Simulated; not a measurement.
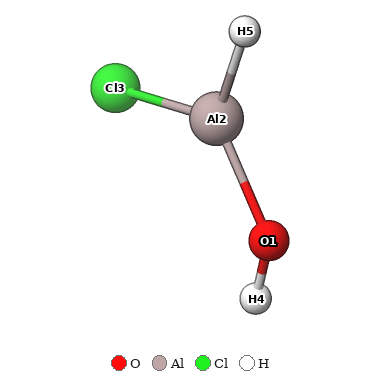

The system is AlClH₂O (SMILES [OH][AlH][Cl]) with the probe HF; the picture shows it without the atoms that are moved over the map. The probe is moved over a plane parallel to the molecule's main plane, 2.70 Å above it. Coordinates scanned: (1) x of the probe's F atom; (2) y of the probe's F atom. Nothing is relaxed (molecule and probe rigid, the probe upright with F nearest the plane). Grid: 11 × 13 points. Points are written as (first, second). All energies are given in meV relative to the lowest grid point. Theory: RKS PBE-D4/def2-SVPD.

Range: x of the probe's F atom from −3.0 to 3.0 Å; y of the probe's F atom from −3.6 to 3.6 Å.

What landscape does the calculation give?

Answer. The lowest grid point is at (0.0 Å, 0.6 Å). The bottom of the well lies between grid points, at about (0.2 Å, 0.8 Å), about 5.5 meV lower on the interpolated surface. It is the only kind of minimum in the scanned range. The highest grid point, (−1.8 Å, −0.6 Å), lies 250 meV above the lowest. Fitted over the points near the minimum, the curvatures are about 0.11 and 0.15 eV/Å² along the soft and the stiff direction.

```tsv
y of the probe's F atom ↓, x of the probe's F atom →	−3.0	−2.4	−1.8	−1.2	−0.6	0.0	0.6	1.2	1.8	2.4	3.0
3.6	179	173	164	156	151	149	150	155	162	171	179
3.0	174	163	149	136	128	126	128	135	147	161	173
2.4	168	153	133	112	96	91	96	110	128	149	167
1.8	167	152	127	92	59	43	52	78	109	139	163
1.2	176	169	144	94	37	5	14	54	101	138	163
0.6	193	204	191	129	48	0	8	59	115	150	168
0.0	209	240	243	180	85	29	37	91	143	166	175
−0.6	209	242	250	199	118	69	75	118	156	169	174
−1.2	195	215	215	181	129	95	95	121	144	157	166
−1.8	182	188	184	162	132	108	103	114	129	144	157
−2.4	176	176	171	157	139	123	116	118	127	140	153
−3.0	179	175	170	162	151	141	134	133	137	146	156
−3.6	183	179	175	170	163	156	150	148	150	155	162
```

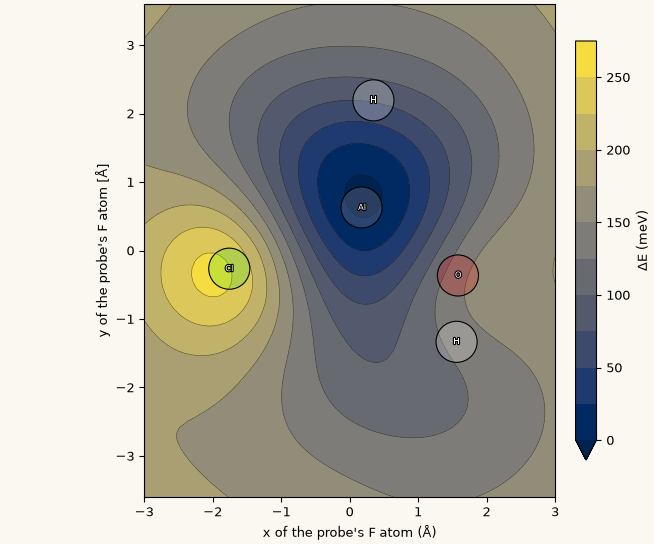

The picture shows filled contours, labelled circles for the molecule's atoms, projected on the plane. Between grid points the surface is interpolated.

Each point was launched as `dft run input.yaml --threads 1 --pin off --max-ram 2560MiB --backend cpu --events-out ev --progress --plain --runs-dir out`. The whole map (143 points run) took 10 min on 1 thread of Arm Neoverse V2, with other jobs on the host.
